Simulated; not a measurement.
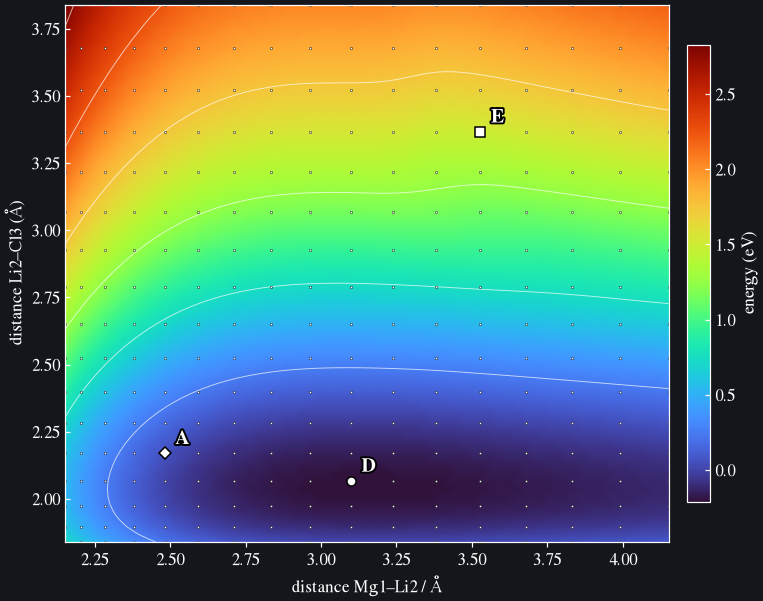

The system Mg + LiCl. First axis: distance Mg1–Li2. Second axis: distance Li2–Cl3. Nothing is relaxed (the angle Mg1–Li2–Cl3 is fixed at 160 degrees). The grid has 17 × 17 points. Points are written as (first, second). Energies: eV, counted from Mg far from the relaxed LiCl (each part in its own basis). These are results of RKS PBE-D4/def2-TZVPD, not measurements.

Drawn: a smooth colour map with a few white contour lines, dots at the grid points, lettered points. Between grid points the surface is interpolated.

Question: What kind of point is each of A, D, E: minimum, saddle, maximum or slope?

Answer: A: on a slope; D: minimum; E: on a slope. (In these two coordinates alone; a stationary point may lie a little off the grid point.)

Question: Rank the lettered points by energy, lowest first.

Answer: D (−0.21 eV), A (0.06 eV), E (1.50 eV).

The run behind this (3 atoms in its input) took 7.8 min (wall time) on one thread of Intel Xeon 6975P-C (Granite Rapids). The host was shared with other jobs. The program was a development build.
